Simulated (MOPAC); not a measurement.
# CH6BNS (SMILES CNBS): PM6

What is the vertical ionisation energy of CH6BNS at PM6? 

The results are computed with MOPAC 23.2.5.

14 further runs of the same task are left out: 14 set aside as unsound or not needed.

## 1. Starting point

The species is CH6BNS (10 atoms), meant as a singlet with charge 0. As SMILES, `CNBS`. The shape was relaxed beforehand at PM6. This is one conformer, not always the lowest.

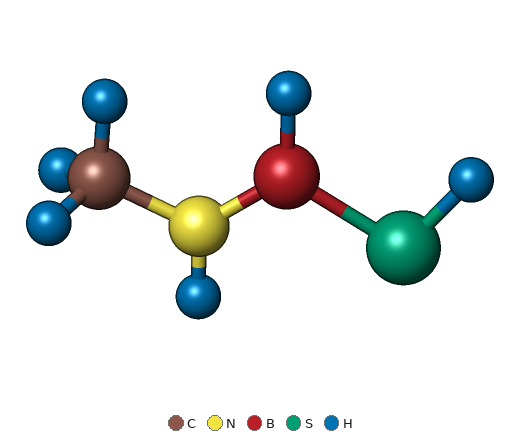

Viewed from a chosen angle; carbon brown, nitrogen yellow, boron red, sulfur teal, hydrogen blue.

## 2. The harmonic vibrations at PM6

ch6bns.mop

```
PM6 THERMO(298,398,100) FORCE THREADS=1 AUX(PRECISION=6)
job CH6BNS

C     -1.406619 1     0.596476 1    -0.169549 1
N     -0.326212 1    -0.394099 1    -0.270736 1
B      0.937808 1    -0.126158 1     0.237249 1
S      2.144691 1    -1.473586 1     0.018944 1
H     -1.776205 1     0.887218 1    -1.169625 1
H     -2.259170 1     0.199192 1     0.410654 1
H     -1.069733 1     1.519936 1     0.335479 1
H     -0.575533 1    -1.257322 1    -0.726232 1
H      1.247762 1     0.886339 1     0.777151 1
H      3.221908 1    -0.904022 1     0.600555 1
```

Command:

```console
$ mopac ch6bns.mop
```

ch6bns.out:

```text
MOPAC v23.2.5
PM6 CALCULATION RESULTS
[...]
           Empirical Formula: C H6 N B S  =    10 atoms
      MOLECULAR POINT GROUP   :   Cs
[...]
 DIPOLE           X         Y         Z       TOTAL
 POINT-CHG.    -3.161     0.339    -0.001     3.179
 HYBRID         0.235    -0.797     0.001     0.831
 SUM           -2.926    -0.458    -0.001     2.961
          GRADIENT NORM =   0.01712
[...]
          ZERO POINT ENERGY      44.999 KCAL/MOL
[...]
 FREQUENCY            58.95         C  1 -- H  5         +32.3% (832.3%)      0.5%
[...]
 FREQUENCY           151.54         C  1 -- N  2         +28.5% (285.2%)      0.0%
[...]
 FREQUENCY          2698.39         S  4 -- H 10         +99.8% (100.0%)    100.0%
[...]
 FREQUENCY          2760.74         C  1 -- H  7         +36.4% ( 58.1%)     96.2%
[...]
 FREQUENCY          2804.34         N  2 -- H  8         +97.0% ( 99.2%)    100.0%
[...]
 FREQUENCY          2902.70         B  3 -- H  9         +97.2% ( 99.8%)    100.0%
[...]
   TEMP. (K)   PARTITION FUNCTION   H.O.F.    ENTHALPY  HEAT CAPACITY ENTROPY
                                   KCAL/MOL   CAL/MOLE    CAL/K/MOL  CAL/K/MOL
 298.00  VIB.     0.2578D+02                  2160.7764    14.0361    13.7085
         ROT.     0.6365D+05                   888.2803     2.9808    24.9617
         INT.     0.1641D+07                  3049.0567    17.0169    38.6702
         TRA.     0.6271D+27                  1480.4672     4.9680    38.8557
         TOT.                      -38.233    4529.5238    21.9849    77.5259
 298.00  VIB.     0.2578D+02                  2160.7764    14.0361    13.7085
         ROT.     0.6365D+05                   888.2803     2.9808    24.9617
[...]
           FORCE CONSTANT IN CARTESIAN COORDINATES (Millidynes/A)
    ATOM   CHEMICAL       X               Y               Z
   NUMBER   SYMBOL  FORCE CONSTANT  FORCE CONSTANT  FORCE CONSTANT
      1       C        7.663948        6.490192        5.922770
      2       N        9.779441        9.814757        0.920072
      3       B        5.988715        9.346806        1.130913
      4       S        3.754628        4.454157        0.106857
      5       H        1.253457        1.263840        2.797598
      6       H        1.254141        1.262656        2.798097
      7       H        1.323182        3.534600        0.510593
      8       H        1.688266        3.770947        0.194952
      9       H        1.207516        3.960023        0.265181
     10       H        0.624037        3.872054        0.025163
[...]
 * JOB ENDED NORMALLY *
[...]
```

Run time: 0.16 s. Hardware: 1 thread of Arm Neoverse V2, shared host.

## 3. The doublet cation: the energy at PM6

run.mop

```
PM6 UHF 1SCF DOUBLET DISP CHARGE=1 AUX(PRECISION=6) T=10M THREADS=1
PM6 energy

C     -1.406619 +1     0.596476 +1    -0.169549 +1
N     -0.326212 +1    -0.394099 +1    -0.270736 +1
B      0.937808 +1    -0.126158 +1     0.237249 +1
S      2.144691 +1    -1.473586 +1     0.018944 +1
H     -1.776205 +1     0.887218 +1    -1.169625 +1
H     -2.259170 +1     0.199192 +1     0.410654 +1
H     -1.069733 +1     1.519936 +1     0.335479 +1
H     -0.575533 +1    -1.257322 +1    -0.726232 +1
H      1.247762 +1     0.886339 +1     0.777151 +1
H      3.221908 +1    -0.904022 +1     0.600555 +1
```

Command:

```console
$ mopac run.mop
```

run.out:

```text
MOPAC v23.2.5
PM6 CALCULATION RESULTS
[...]
           Empirical Formula: C H6 N B S  =    10 atoms
      MOLECULAR POINT GROUP   :   Cs
[...]
     SCF FIELD WAS ACHIEVED
[...]
                              SUM =        158.57100 KCAL/MOL = FINAL HEAT OF FORMATION
          TOTAL ENERGY            =       -606.64716 EV
          ELECTRONIC ENERGY       =      -1980.09074 EV
          CORE-CORE REPULSION     =       1373.44358 EV
          COSMO AREA              =        117.20 SQUARE ANGSTROMS
          COSMO VOLUME            =        102.01 CUBIC ANGSTROMS
          IONIZATION POTENTIAL    =         15.136057 EV
          ALPHA SOMO LUMO (EV)    =        -15.600 -5.772
          BETA  SOMO LUMO (EV)    =        -15.136 -8.209
          NO. OF ALPHA ELECTRONS  =         12
          NO. OF BETA  ELECTRONS  =         11
          MOLECULAR WEIGHT        =         74.9351         POINT GROUP:  Cs
[...]
                             CARTESIAN COORDINATES
   1    C       -1.406619000     0.596476000    -0.169549000
   2    N       -0.326212000    -0.394099000    -0.270736000
   3    B        0.937808000    -0.126158000     0.237249000
   4    S        2.144691000    -1.473586000     0.018944000
   5    H       -1.776205000     0.887218000    -1.169625000
   6    H       -2.259170000     0.199192000     0.410654000
   7    H       -1.069733000     1.519936000     0.335479000
   8    H       -0.575533000    -1.257322000    -0.726232000
   9    H        1.247762000     0.886339000     0.777151000
  10    H        3.221908000    -0.904022000     0.600555000
           Empirical Formula: C H6 N B S  =    10 atoms
[...]
              NET ATOMIC CHARGES AND DIPOLE CONTRIBUTIONS
  ATOM NO.   TYPE          CHARGE      No. of ELECS.   s-Pop       p-Pop       d-Pop
    1          C          -0.365752        4.3658     1.09645     3.26930
    2          N          -0.131649        5.1316     1.44557     3.68608
    3          B          -0.070961        3.0710     1.07365     1.99731
    4          S           0.371937        5.6281     1.89038     3.57589     0.16180
    5          H           0.201183        0.7988     0.79882
    6          H           0.201223        0.7988     0.79878
    7          H           0.198745        0.8013     0.80126
    8          H           0.258686        0.7413     0.74131
    9          H           0.137661        0.8623     0.86234
   10          H           0.198928        0.8011     0.80107
 DIPOLE           X         Y         Z       TOTAL
 POINT-CHG.     0.853     0.197     0.350     0.943
 HYBRID        -0.087    -0.873    -0.409     0.968
 SUM            0.767    -0.676    -0.060     1.024
[...]
                    (S**2)  =    0.804426
[...]
 * JOB ENDED NORMALLY *
[...]
```

It took 0.04 s on 1 thread of Arm Neoverse V2, shared host.

## 4. Results

At PM6:

```
                                          quantity           value
                     run 2, PM6: heat of formation  -38.2 kcal/mol
            run 2, PM6: lowest harmonic wavenumber         59 cm⁻¹
           run 2, PM6: highest harmonic wavenumber       2903 cm⁻¹
                     run 2, PM6: zero-point energy    188.3 kJ/mol
                      doublet cation: total energy    -22.29387 Eh
        doublet cation: HOMO energy (over α and β)       -15.14 eV
        doublet cation: LUMO energy (over α and β)        -8.21 eV
                 doublet cation: heat of formation  158.6 kcal/mol
                              doublet cation: ⟨S²⟩           0.804
vertical ionisation energy (to the doublet cation)        8.534 eV
```

**Reading.** The vertical ionisation energy comes to 8.53 eV (197 kcal/mol). All 24 modes (run 2, PM6) are real, so the shape is a minimum at this level.
